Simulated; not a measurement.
# Angle-resolved view of WS2 on MoS2

Aim: the bands of WS2 on MoS2, sorted by sheet, and how their edges line up. Spin–orbit coupling is left out of the bands unless a step names it.

Calculated with an electronic-structure code; DFT, PBE, plane-wave PAW, default files, scalar-relativistic.

**1. The starting structure**

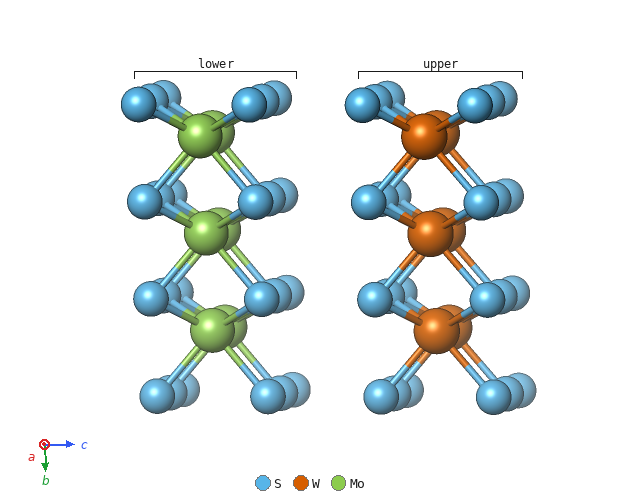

The starting structure, seen from the side, with the c axis across the page (sulfur blue, tungsten orange, molybdenum green). 2×3×1 cells are drawn. Bonds to atoms that aren't drawn are left out. Some periodic images of atoms are drawn too.

The cell holds 6 atoms: 4 S, 1 W and 1 Mo. Its edges and angles: a = 3.159 Å, b = 3.159 Å, c = 23.362 Å, α = 90.0°, β = 90.0°, γ = 120.0°. It derives from WS2 and MoS2. How the cell was made: stack; lower: MoS2; upper: WS2; cells lower: 1; cells upper: 1; strain percent: 0.03. Regions: upper, 3 atoms (2 S and 1 W); lower, 3 atoms (2 S and 1 Mo). Vacuum lies along c.

**2. Relaxing the atoms**

Levels and vacuum steps follow bond lengths, so the atoms are relaxed first. A dipole correction cancels the field between unlike faces. A dispersion term is on, which sets the spacing of the sheets.

Input file input.yaml:

```yaml
crystal:
  lattice:
    - [3.159, 0.0, 0.0]
    - [-1.5795, 2.7357742506, 0.0]
    - [0.0, 0.0, 23.3615070246]
  atoms:
    - { symbol: S, position: [0.0, 0.0, 0.700361796] }
    - { symbol: W, position: [0.666666667, 0.333333333, 0.63255895] }
    - { symbol: S, position: [0.0, 0.0, 0.566365432] }
    - { symbol: S, position: [0.0, 0.0, 0.43152824] }
    - { symbol: Mo, position: [0.666666667, 0.333333333, 0.365451595] }
    - { symbol: S, position: [0.0, 0.0, 0.299638204] }
kpoints:
  mp_grid: { grid: [12, 12, 1] }
scf:
  occupations: { method: fermi_dirac, width: 0.02 }
  n_extra_bands: 8
hamiltonian:
  xc: pbe
  pseudopotentials: { kind: paw }
  dispersion: d3bj
output:
  forces: true
  write_potential: true
  volumetric_format: []
efield:
  axis: 3
  dipole_correction: true
relax:
  f_tol: 0.03
  max_steps: 45
```

The run is started by

```console
$ dft run input.yaml --threads 4 --pin off --max-ram 12288MiB --backend cpu --events-out ev --progress --plain --runs-dir out
```

Numbers of over 12 decimals in the logs are rounded to 6 here.

What it wrote:

```text
scf.n_extra_bands = 8 over 26 filled bands (N_el = 52.0): the run solves 34 bands
Engine: dft, aarch64-unknown-linux-gnu
Pseudopotentials: kind: paw
Pseudopotential: S, paw, valence charge 6, recommended cutoff 420 eV (normal), S.paw
Pseudopotential: W, paw, valence charge 14, recommended cutoff 420 eV (normal), W.paw
Pseudopotential: Mo, paw, valence charge 14, recommended cutoff 420 eV (normal), Mo.paw
Functional definition: PBE
  parameter kappa = 0.804
  parameter beta = 0.066725
  exchange = pbe_x(kappa = kappa, mu = beta*pi^2/3)
  correlation = pbe_c(beta = beta)
Crystal: 6 atoms, lattice volume = 201.897 Å³
Basis set: ecut = 420 eV, 3883 PW (Γ), exchange–correlation on 48×48×320 points (8 copies of the dense FFT grid, shifted against one another)
Bands: 34, of which v1, the nominal top of the filled ones, is band 26 counted from 1 (25 counted from 0)
Symmetry: 6 space group operations
Space group: P3m1 (ITA 156), of the structure as read, at distance tolerance 5.9e-5 Å
k-points: 19 of 144 (time reversal used)
Non-local potential: S, projectors of the file, l = 0: 2, l = 1: 2, l = 2: 2
Non-local potential: W, projectors of the file, l = 0: 3, l = 1: 2, l = 2: 2, l = 3: 1
Non-local potential: Mo, projectors of the file, l = 0: 3, l = 1: 2, l = 2: 2, l = 3: 1
PAW form: soft (Blöchl's): semilocal exchange-correlation on the pseudo side does not see the compensation charge
PAW one-centre angular grid: S, 110 points (default); XC on 64 Gauss nodes
PAW one-centre angular grid: W, 590 points (default); XC on 64 Gauss nodes
PAW one-centre angular grid: Mo, 590 points (default); XC on 64 Gauss nodes
Initial density: superposition of atomic densities (neutral atoms: chi_scale 0, normalization atom), corrected by the library's trained network
Initial wavefunctions: pseudopotential atomic-orbital guess
Functional: x = pbe(κ = 0.804, μ = 0.219515), c = pbe(β = 0.066725)
SCF iter   1: F=—  HF=-18956.239903 eV  |F-HF|=—  |Δ(HF+E_count)|=         —  Δρ=4.18e-3  dr2=4.43e-2  ethr=1.77e-3  p=0.004 e·Å  D=3.49e-3 V/Å  ΔV_dip=-0.08 eV  dr2_dipole=4.72e-4  V_vac-E_F(+/−)=4.88/4.96 eV  ⟨swp⟩=10.9  Hψ=3729  notcnv=0
efield: sawtooth ramp at fractional position 0.9500 (placed from the atoms, in the widest stretch of the axis that holds none; the zero of the levels goes with the place), width 0.1000; the density the first Hamiltonian is built on has a dipole p = 0.004 e·Å; the dipole correction subtracts the counter field D = 3.49e-3 V/Å, which shifts the + side's vacuum level by -0.08 eV against the − side's; the planar-averaged density in the ramp window peaks in size at 7.3e-5 e/Å³
preconditioner: auto → none  [insulator: Δε(μ)=1.111 eV  Ē_g=8.515 eV  σ=0.020 eV  W_gap=1.00  n_scr=16 (ndim 8)  ℏωp=15.7 eV  f_vac=0.462  D(μ)=0.00/eV (n_scr^D=0)  ε∞_Penn≈4.4]
SCF iter   2: F=—  HF=-18956.277092 eV  |F-HF|=—  |Δ(HF+E_count)|=   3.72e-2  Δρ=4.84e-3  dr2=3.04e-1  ethr=8.52e-5  p=0.020 e·Å  D=1.80e-2 V/Å  ΔV_dip=-0.42 eV  dr2_dipole=2.13e-2  V_vac-E_F(+/−)=4.71/5.13 eV  ⟨swp⟩=4.7  Hψ=1756  notcnv=0  defer=41
SCF iter   3: F=—  HF=-18956.250907 eV  |F-HF|=—  |Δ(HF+E_count)|=   2.62e-2  Δρ=2.38e-3  dr2=7.20e-2  ethr=8.52e-5  p=-0.011 e·Å  D=-1.01e-2 V/Å  ΔV_dip=0.24 eV  dr2_dipole=1.02e-2  V_vac-E_F(+/−)=4.85/4.61 eV  ⟨swp⟩=4.4  Hψ=1288  notcnv=0  defer=41
SCF iter   4: F=—  HF=-18956.245114 eV  |F-HF|=—  |Δ(HF+E_count)|=   5.79e-3  Δρ=1.58e-3  dr2=5.15e-3  ethr=8.52e-5  p=0.005 e·Å  D=4.84e-3 V/Å  ΔV_dip=-0.11 eV  dr2_dipole=4.12e-4  V_vac-E_F(+/−)=4.77/4.88 eV  ⟨swp⟩=2.9  Hψ=1007  notcnv=0  defer=39
SCF iter   5: F=—  HF=-18956.246947 eV  |F-HF|=—  |Δ(HF+E_count)|=   1.83e-3  Δρ=7.09e-4  dr2=2.42e-3  ethr=9.90e-6  p=-0.000 e·Å  D=-4.40e-4 V/Å  ΔV_dip=0.01 eV  dr2_dipole=6.59e-4  V_vac-E_F(+/−)=4.82/4.81 eV  ⟨swp⟩=2.3  Hψ=1018  notcnv=0  defer=36
SCF iter   6: F=—  HF=-18956.247082 eV  |F-HF|=—  |Δ(HF+E_count)|=   1.35e-4  Δρ=3.64e-4  dr2=3.34e-4  ethr=4.66e-6  p=0.004 e·Å  D=3.42e-3 V/Å  ΔV_dip=-0.08 eV  dr2_dipole=7.82e-5  V_vac-E_F(+/−)=4.72/4.80 eV  ⟨swp⟩=2.1  Hψ=891  notcnv=0  defer=36
SCF iter   7: F=—  HF=-18956.247165 eV  |F-HF|=—  |Δ(HF+E_count)|=   8.30e-5  Δρ=1.66e-4  dr2=3.91e-5  ethr=6.42e-7  p=0.003 e·Å  D=2.86e-3 V/Å  ΔV_dip=-0.07 eV  dr2_dipole=5.53e-6  V_vac-E_F(+/−)=4.73/4.80 eV  ⟨swp⟩=2.1  Hψ=889  notcnv=0  defer=36
SCF iter   8: F=-18956.247191 eV  HF=-18956.247196 eV  |F-HF|=4.45e-6  |Δ(HF+E_count)|=   3.11e-5  Δρ=5.07e-5  dr2=7.63e-6  ethr=4.33e-8  p=0.003 e·Å  D=2.80e-3 V/Å  ΔV_dip=-0.07 eV  dr2_dipole=5.91e-7  V_vac-E_F(+/−)=4.74/4.80 eV  ⟨swp⟩=13.9  Hψ=5959  notcnv=0
SCF 1 converged in 8 iterations: F = -18956.247191 eV  dr2 = 7.63e-6
  Residual-converged pass: ⟨swp⟩=1.1  Hψ=723  notcnv=0  max |occ|·‖R‖ = 7.0e-9 eV (tolerance 1.0e-8 eV)  dr2=7.63e-6  dr2_onsite=8.82e-8  max |Δocc| = 5.8e-21
  greatest PAW one-centre occupation: 1.000 electrons in one spin orbital (limit 2), on the W atom at site 1 (counted from 0), in its partial waves of l = 0
relax step   1: F+E_penalty+E_count = -18956.24719149 eV  Δ(F+E_penalty+E_count) = +0.000e0 eV  max|allowed force component| = 6.211e-1 eV/Å  Δτ_max = 0.0000 Å  (8 SCF iters, dr2 threshold 2.25e-5 eV, accepted)
Initial density: handed on by an earlier stage of this run
Initial wavefunctions: those handed on with the density
iter 1 solved again at ethr=6.75e-4 eV; its pass at ethr=3.10e-3 eV (dr2=3.51e-1 eV) is discarded
SCF iter   1: F=—  HF=-18956.362201 eV  |F-HF|=—  |Δ(HF+E_count)|=         —  Δρ=1.49e-2  dr2=3.49e-1  ethr=6.75e-4  p=0.003 e·Å  D=2.80e-3 V/Å  ΔV_dip=-0.07 eV  dr2_dipole=1.23e-3  V_vac-E_F(+/−)=4.77/4.84 eV  ⟨swp⟩=1.0  Hψ=3237  notcnv=0  defer=9
efield: sawtooth ramp at fractional position 0.9500 (handed on by an earlier solve), width 0.1000; the density the first Hamiltonian is built on has a dipole p = 0.003 e·Å; the dipole correction subtracts the counter field D = 2.80e-3 V/Å, which shifts the + side's vacuum level by -0.07 eV against the − side's; the planar-averaged density in the ramp window peaks in size at 4.1e-6 e/Å³
preconditioner: auto → none  [insulator: Δε(μ)=1.395 eV  Ē_g=8.487 eV  σ=0.020 eV  W_gap=1.00  n_scr=16 (ndim 8)  ℏωp=15.7 eV  f_vac=0.455  D(μ)=0.00/eV (n_scr^D=0)  ε∞_Penn≈4.4]
SCF iter   2: F=—  HF=-18956.494623 eV  |F-HF|=—  |Δ(HF+E_count)|=   1.32e-1  Δρ=9.62e-3  dr2=1.93e0  ethr=6.72e-4  p=-0.023 e·Å  D=-2.06e-2 V/Å  ΔV_dip=0.48 eV  dr2_dipole=2.76e-2  V_vac-E_F(+/−)=5.93/5.45 eV  ⟨swp⟩=4.0  Hψ=1290  notcnv=0  defer=10  recentre
[...]
SCF iter   8: F=—  HF=-18956.313348 eV  |F-HF|=—  |Δ(HF+E_count)|=   9.73e-5  Δρ=5.44e-5  dr2=4.82e-6  ethr=4.27e-8  p=0.001 e·Å  D=8.40e-4 V/Å  ΔV_dip=-0.02 eV  dr2_dipole=4.10e-8  V_vac-E_F(+/−)=4.87/4.89 eV  ⟨swp⟩=2.1  Hψ=915  notcnv=0  defer=28
SCF iter   9: F=—  HF=-18956.313348 eV  |F-HF|=—  |Δ(HF+E_count)|=   8.26e-8  Δρ=2.99e-5  dr2=1.86e-6  ethr=9.27e-9  p=0.001 e·Å  D=8.44e-4 V/Å  ΔV_dip=-0.02 eV  dr2_dipole=1.58e-8  V_vac-E_F(+/−)=4.87/4.89 eV  ⟨swp⟩=2.1  Hψ=863  notcnv=0  defer=28
SCF iter  10: F=—  HF=-18956.313348 eV  |F-HF|=—  |Δ(HF+E_count)|=   8.14e-8  Δρ=2.06e-5  dr2=1.12e-6  ethr=3.58e-9  p=0.001 e·Å  D=7.94e-4 V/Å  ΔV_dip=-0.02 eV  dr2_dipole=6.21e-8  V_vac-E_F(+/−)=4.87/4.89 eV  ⟨swp⟩=2.0  Hψ=854  notcnv=0  defer=28
SCF iter  11: F=—  HF=-18956.313348 eV  |F-HF|=—  |Δ(HF+E_count)|=   1.21e-7  Δρ=9.00e-6  dr2=1.01e-7  ethr=2.15e-9  p=0.001 e·Å  D=8.12e-4 V/Å  ΔV_dip=-0.02 eV  dr2_dipole=5.05e-9  V_vac-E_F(+/−)=4.87/4.89 eV  ⟨swp⟩=2.2  Hψ=806  notcnv=0  defer=28
SCF iter  12: F=-18956.313347 eV  HF=-18956.313348 eV  |F-HF|=7.98e-8  |Δ(HF+E_count)|=   9.02e-9  Δρ=3.20e-6  dr2=8.74e-8  ethr=1.92e-10  p=0.001 e·Å  D=8.17e-4 V/Å  ΔV_dip=-0.02 eV  dr2_dipole=4.17e-11  V_vac-E_F(+/−)=4.87/4.89 eV  ⟨swp⟩=10.8  Hψ=4703  notcnv=0
SCF 3 converged in 12 iterations: F = -18956.313347 eV  dr2 = 8.74e-8
relax step   3: F+E_penalty+E_count = -18956.31334747 eV  Δ(F+E_penalty+E_count) = -1.818e-3 eV  max|allowed force component| = 4.031e-2 eV/Å  Δτ_max = 0.0486 Å  (12 SCF iters, accepted)
SCF iter   1: F=—  HF=-18956.313523 eV  |F-HF|=—  |Δ(HF+E_count)|=         —  Δρ=1.19e-4  dr2=3.33e-5  ethr=4.83e-7  p=0.001 e·Å  D=8.17e-4 V/Å  ΔV_dip=-0.02 eV  dr2_dipole=3.24e-8  V_vac-E_F(+/−)=4.87/4.89 eV  ⟨swp⟩=2.1  Hψ=1408  notcnv=0  defer=28
efield: sawtooth ramp at fractional position 0.9500 (handed on by an earlier solve), width 0.1000; the density the first Hamiltonian is built on has a dipole p = 0.001 e·Å; the dipole correction subtracts the counter field D = 8.17e-4 V/Å, which shifts the + side's vacuum level by -0.02 eV against the − side's; the planar-averaged density in the ramp window peaks in size at 2.9e-6 e/Å³
preconditioner: auto → none  [insulator: Δε(μ)=1.408 eV  Ē_g=8.455 eV  σ=0.020 eV  W_gap=1.00  n_scr=16 (ndim 8)  ℏωp=15.7 eV  f_vac=0.451  D(μ)=0.00/eV (n_scr^D=0)  ε∞_Penn≈4.4]
SCF iter   2: F=—  HF=-18956.313434 eV  |F-HF|=—  |Δ(HF+E_count)|=   8.92e-5  Δρ=1.03e-4  dr2=1.18e-4  ethr=6.40e-8  p=0.001 e·Å  D=6.96e-4 V/Å  ΔV_dip=-0.02 eV  dr2_dipole=1.53e-6  V_vac-E_F(+/−)=4.86/4.88 eV  ⟨swp⟩=3.0  Hψ=1400  notcnv=0  defer=28
SCF iter   3: F=—  HF=-18956.313427 eV  |F-HF|=—  |Δ(HF+E_count)|=   7.44e-6  Δρ=7.41e-5  dr2=7.79e-5  ethr=6.40e-8  p=0.001 e·Å  D=1.02e-3 V/Å  ΔV_dip=-0.02 eV  dr2_dipole=3.10e-6  V_vac-E_F(+/−)=4.87/4.89 eV  ⟨swp⟩=2.2  Hψ=886  notcnv=0  defer=28
SCF iter   4: F=—  HF=-18956.313422 eV  |F-HF|=—  |Δ(HF+E_count)|=   4.85e-6  Δρ=5.01e-5  dr2=1.79e-5  ethr=6.40e-8  p=0.001 e·Å  D=7.25e-4 V/Å  ΔV_dip=-0.02 eV  dr2_dipole=5.94e-7  V_vac-E_F(+/−)=4.87/4.88 eV  ⟨swp⟩=2.0  Hψ=786  notcnv=0  defer=28
SCF iter   5: F=—  HF=-18956.313420 eV  |F-HF|=—  |Δ(HF+E_count)|=   2.10e-6  Δρ=2.15e-5  dr2=2.50e-6  ethr=3.44e-8  p=0.001 e·Å  D=8.25e-4 V/Å  ΔV_dip=-0.02 eV  dr2_dipole=8.07e-9  V_vac-E_F(+/−)=4.87/4.89 eV  ⟨swp⟩=1.6  Hψ=647  notcnv=0  defer=28
SCF iter   6: F=—  HF=-18956.313419 eV  |F-HF|=—  |Δ(HF+E_count)|=   3.00e-7  Δρ=1.03e-5  dr2=4.32e-7  ethr=4.81e-9  p=0.001 e·Å  D=7.61e-4 V/Å  ΔV_dip=-0.02 eV  dr2_dipole=1.65e-7  V_vac-E_F(+/−)=4.87/4.89 eV  ⟨swp⟩=2.0  Hψ=881  notcnv=0  defer=28
SCF iter   7: F=-18956.313419 eV  HF=-18956.313419 eV  |F-HF|=8.43e-8  |Δ(HF+E_count)|=   4.08e-8  Δρ=4.99e-6  dr2=8.76e-8  ethr=1.92e-10  p=0.001 e·Å  D=8.19e-4 V/Å  ΔV_dip=-0.02 eV  dr2_dipole=1.33e-8  V_vac-E_F(+/−)=4.87/4.89 eV  ⟨swp⟩=9.6  Hψ=5141  notcnv=0
SCF 4 converged in 7 iterations: F = -18956.313419 eV  dr2 = 8.76e-8
relax step   4: F+E_penalty+E_count = -18956.31341918 eV  Δ(F+E_penalty+E_count) = -7.171e-5 eV  max|allowed force component| = 1.625e-3 eV/Å  Δτ_max = 0.0028 Å  (7 SCF iters, accepted)
NSCF: frozen V_eff on 19 k-points
the band table was solved once a step of the walk had ended and its energy, with any forces and stress, was formed, with the checks that follow a solve (3639 applications of the Hamiltonian). They found nothing against the state; the energy, forces and stress were not computed again (output.eigenvalues in the input reference)
WARN: The output density's exchange-correlation potential varies sharply where the density is thin. Do not read a vacuum level from v_tot or v_xc, or from such a field of the output density. On a cell that repeats whose density bears no net charge and no dipole along the vacuum's axis use v_es (v_loc + v_h of the components); under efield.dipole_correction with no amplitude use v_es + v_field, which holds any externa [...]
SCF converged after 7 iterations
Free energy (F): -18956.313419 eV
Harris-Foulkes:  -18956.313419 eV  (|F-HF|=8.43e-8)
Internal energy: -18956.313419 eV  (E = F + TS)
E sigma→0 (E₀):  -18956.313419 eV
Fermi energy:    3.840072 eV
Dipole field:    D = 0.000665 V/Å  (p = 0.000742 e·Å, saw-weighted, corrected)
Work function:   Φ+ = 4.8689 eV   Φ− = 4.8844 eV
Levels:          The Fermi level and band energies are counted from a zero that moves with the ramp; work functions are not
--- Per-component energies (eV) ---
  E_band       = -745.129834
  E_kinetic    = 1322.868894
  E_local      = -29085.782446  (includes V_loc(G=0)·N_el)
  E_nonlocal   = 256.507871
  E_hartree    = 13934.965851
  E_xc         = -840.829862
  E_vxc        = -820.217839  (∫ρ·V_xc dr)
  E_paw        = -14164.689857  (= ΣΔE_a)
  E_vpaw       = -288.466688  (= ΣTr[D̂ρ^β])
  E_aug_tail   = -0.000024  (compensation charges beyond the density's cutoff)
  E_efield     = 0.000000  (sawtooth field / dipole correction)
  E_vefield    = 0.000551  (∫n·V_field dr)
  E_ewald      = 9622.763728
  E_disp       = -2.117575  (pairwise vdW)
  E_smearing   = -0.000000  (= −TS)
  E_closure    = 0.000000  (closes the sum)
  Σ components = -18956.313419   (vs F -18956.313419, Δ=0.00e0)
--- Forces (eV/Å), atoms counted from 1 ---
  atom   1  S      0.00000000     0.00000000     0.00162744
  atom   2  W      0.00000000    -0.00000000    -0.00043442
  atom   3  S      0.00000000    -0.00000000    -0.00151215
  atom   4  S      0.00000000     0.00000000     0.00070214
  atom   5  Mo    -0.00000000     0.00000000    -0.00024413
  atom   6  S      0.00000000     0.00000000    -0.00012421
  max |Σ_I F_I| component: 1.47e-5 eV/Å
--- Band table (eV; the first three rows and the last of 19) ---
  k-point 0: bands = [... 22 lower, 1.4456, 1.4456, 2.6242, 3.1426, 5.6196, 5.6196, 5.8578, 5.8578, ... 4 higher]
  k-point 1: bands = [... 22 lower, 1.4878, 1.7734, 2.5986, 3.0588, 5.4793, 5.5625, 5.7413, 5.8010, ... 4 higher]
  k-point 2: bands = [... 22 lower, 1.4386, 1.8470, 2.4217, 2.7257, 5.0625, 5.3533, 5.4678, 5.5376, ... 4 higher]
  k-point 18: bands = [... 22 lower, 0.4145, 0.7975, 2.7896, 3.0161, 4.5498, 4.9361, 5.7900, 6.3404, ... 4 higher]
--- Relaxed structure (4 steps of the walk, 4 accepted, 0 SCFs on fresh bases) ---
  F+E_penalty+E_count = -18956.31341918 eV   max|allowed force component| = 1.625e-3 eV/Å
  atoms:
    - { symbol: S, position: [-1.481904581776754e-17, -2.4671622759395384e-17, 0.709435] }
    - { symbol: W, position: [0.666667, 0.333333, 0.641973] }
    - { symbol: S, position: [-1.4584657352399928e-17, -2.467162275939538e-17, 0.574583] }
    - { symbol: S, position: [-1.0167088171370507e-17, -2.4671622759395384e-17, 0.423604] }
    - { symbol: Mo, position: [0.666667, 0.333333, 0.356664] }
    - { symbol: S, position: [-9.601178058428104e-18, -2.4671622759395384e-17, 0.289646] }
```

Elapsed: 15 s, on 4 threads of Arm Neoverse V1, shared host; peak memory 0.55 GiB.

Relaxation path:

| step | energy less that of the first step (eV) | largest force component (eV/Å) |
| --- | --- | --- |
| 1 | 0.0000 | 0.6211 |
| 2 | -0.0643 | 0.1193 |
| 3 | -0.0662 | 0.0403 |
| 4 | -0.0662 | 0.0016 |

The run keeps the 6 symmetry operations that it works with, so distortions that break them were not tested.

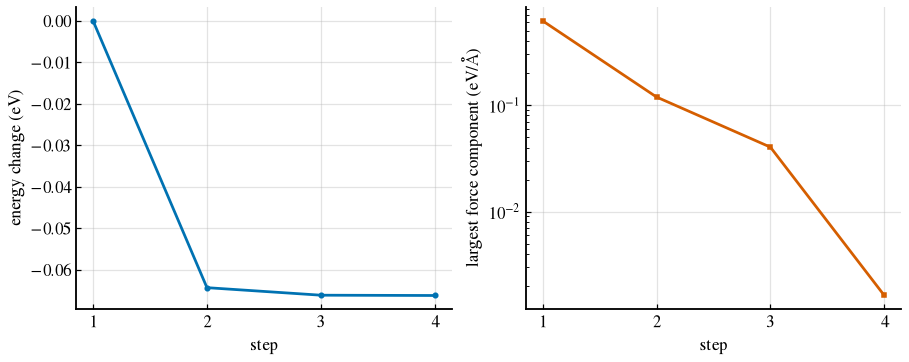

Energy and largest force along the relaxation.

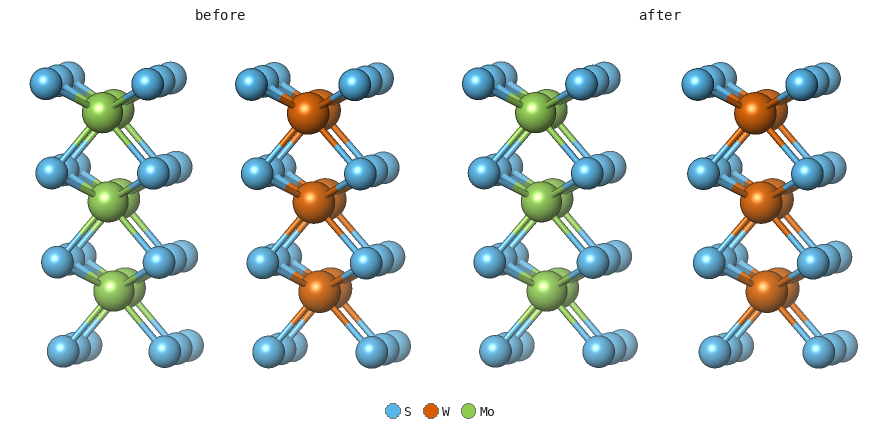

Before and after, at one scale. Bonds to atoms that aren't drawn are left out.

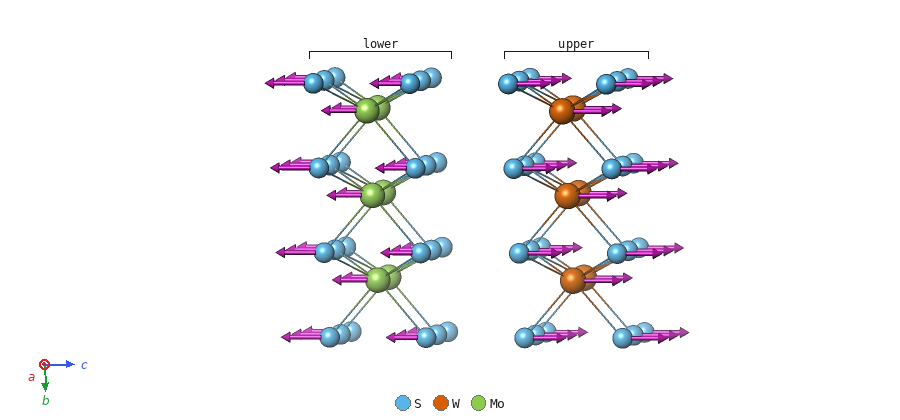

Displacements in the relaxation, exaggerated; the longest in the cell stands for 0.23 Å. Bonds to atoms that aren't drawn are left out. 2×3×1 cells are drawn. Some periodic images of atoms are drawn too.

The atoms that moved most (Å):

| atom | dx | dy | dz | length |
| --- | --- | --- | --- | --- |
| S6 | 0.000 | 0.000 | -0.233 | 0.233 |
| W2 | 0.000 | 0.000 | 0.220 | 0.220 |
| S1 | 0.000 | 0.000 | 0.212 | 0.212 |
| Mo5 | 0.000 | 0.000 | -0.205 | 0.205 |
| S3 | 0.000 | 0.000 | 0.192 | 0.192 |
| S4 | 0.000 | 0.000 | -0.185 | 0.185 |

Final coordinates:

```xyz
6
Lattice="3.1590 0.0000 0.0000 -1.5795 2.7358 0.0000 0.0000 0.0000 23.3615" Properties=species:S:1:pos:R:3
S     0.0000    0.0000   16.5735
W     1.5795    0.9119   14.9974
S     0.0000    0.0000   13.4231
S     0.0000    0.0000    9.8960
Mo    1.5795    0.9119    8.3322
S     0.0000    0.0000    6.7666
```

This step gave:

```yaml
free_energy: -18956.3134 eV
fermi_energy: 3.840 eV
symmetry_operations: 6
gap_on_the_k_mesh: 1.407 eV
ionisation_potential_upper_face: 5.564 eV
upper_vacuum_level_less_the_lowest_empty_level_kohn_sham_affinity: 4.157 eV
ionisation_potential_lower_face: 5.583 eV
```

The relaxation ends 11 meV an atom lower, with a largest force component of 0.0016 eV/Å.

(Part 1 of 3 ends here.)

[Logs are printed without paths, hosts, clocks, repeated set-up lines and the standing remarks that a program may print on its own settings, such as how far it seeks lower states.]

[Hosts, paths, dates, database ids (printed as entryN), source tags and the programs' standing remarks are cut or masked in the printed files.]

[Maps of the electrostatic potential energy from the program leave out the sawtooth potential of an applied field or a dipole correction, so their vacuum need not be flat; work functions include it.]
